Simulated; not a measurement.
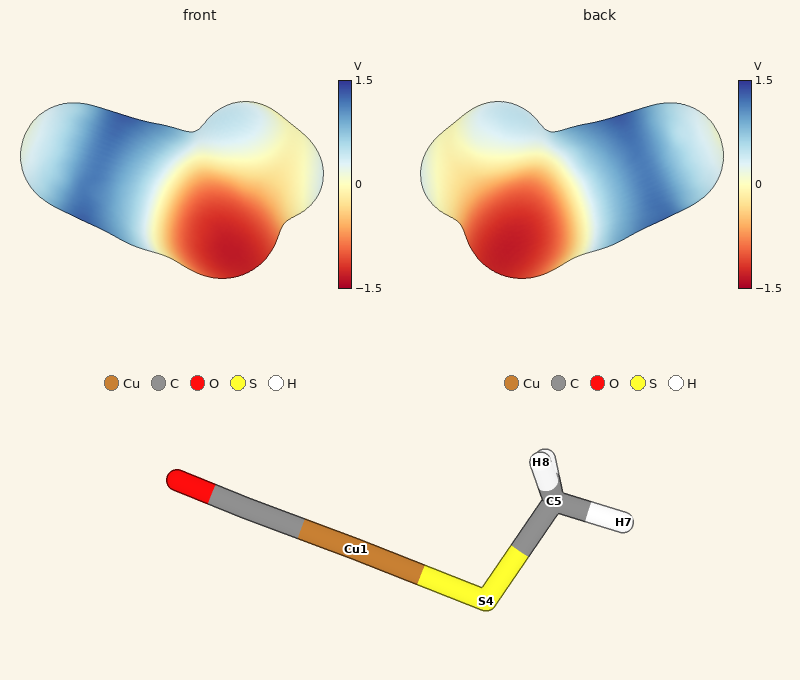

Figure. C$_{2}$H$_{3}$CuOS (Cu(CO)(SMe)). The molecular electrostatic potential painted on the density surface at 0.001 e/bohr³, seen from the front and from behind; red is negative and blue positive. The bare structure is drawn below in the same view.

Geometry: r2SCAN-D4/def2-SVP.

All numbers below come from RKS PBE0-D4/def2-TZVP.

```xyz
8

Cu    0.4020   -0.9428    0.9864
C     0.4284   -0.9644    2.7744
O     0.4326   -0.9495    3.9164
S     0.3851   -0.9541   -1.1399
C    -0.3058    0.6990   -1.5517
H    -1.3262    0.8251   -1.1612
H    -0.3463    0.7729   -2.6484
H     0.3302    1.5138   -1.1760
```

**Describe the electrostatic potential map.**

The most negative region (about −1.3 V) lies over S4, the most positive (about +1.3 V) over Cu1 and C2.

Time and hardware: the PBE0-D4/def2-TZVP single point behind this (8 atoms in its input) needed 1.1 s of wall time on 4 threads of AMD EPYC 9R45. The host was shared, so the time is rough. The program was a development build.
